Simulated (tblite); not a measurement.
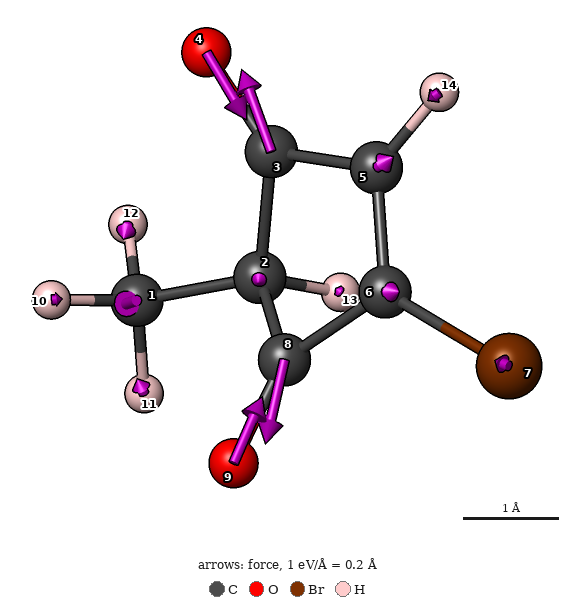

Starting geometry of C6H5BrO2 with the computed forces as purple arrows. A ball-and-stick model, seen from a free direction.

Method: tblite, GFN2-xTB geometry optimisation, gas phase. 

> What follows when this structure is relaxed?

It isn't relaxed: the largest force vector, on C atoms, is 4.78 eV/Å. The final displacements have little in common with the starting forces (cosine between the two patterns 0.13). O9 moves most after the best rigid fit: 1.10 Å. Largest moves by element: O 1.10 Å, Br 0.80 Å, H 0.63 Å, C 0.48 Å. Some distances before and after: C6–Br7 1.935 → 1.866 Å, C3–O4 1.264 → 1.202 Å, C1–C2 1.473 → 1.532 Å, C1–H11 1.126 → 1.087 Å. Bond angles that change, for instance: C3–C2–C8 96.9° → 104.6°, C2–C1–H10 117.6° → 110.4°, Br7–C6–C8 126.4° → 120.4°. Among other motions, torsion angles change about C2–C3 by about 40°, C2–C8 by about 40°, C6–C8 by about 25°. The energy falls by 70.5 kJ/mol in 54 geometry steps.

Time and hardware: the GFN2-xTB geometry optimisation behind this (14 atoms in its input) needed 0.5 s of wall time on one thread of AMD EPYC 7B13, with a peak memory of 0.18 GiB. The host was shared with other jobs.
